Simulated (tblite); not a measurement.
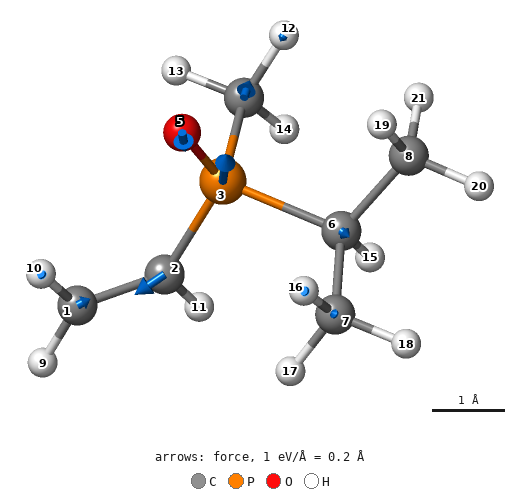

Starting geometry of C₆H₁₃OP with the computed forces as blue arrows. A ball-and-stick model, seen from a free direction.

The calculation used GFN2-xTB geometry optimisation, gas phase (tblite 0.8.0). 

What follows when this structure is relaxed?

Answer. It isn't relaxed: the largest force vector, on the P atom, is 3.85 eV/Å. The final displacements have little in common with the starting forces (cosine between the two patterns 0.19). After 60 geometry steps the energy has fallen by 27.8 kJ/mol. The atom that moves furthest after the best rigid fit is the O atom (0.20 Å). Largest moves by element: O 0.20 Å, H 0.19 Å, C 0.10 Å, P 0.08 Å. Near-neighbour distances that change, for instance: C–P 1.756 → 1.817 Å, C–P 1.782 → 1.837 Å, O–P 1.510 → 1.467 Å, C–C 1.346 → 1.321 Å. Bond angles that change, for instance: C–P–O 122.9° → 114.3°, P–C–C 111.4° → 106.6°, C–C–H 118.7° → 122.8°.

Time and hardware: the GFN2-xTB geometry optimisation behind this (21 atoms in its input) took 0.83 s of wall time on one thread of AMD EPYC 7R43, with a peak memory of 0.18 GiB. The host was shared with other jobs.
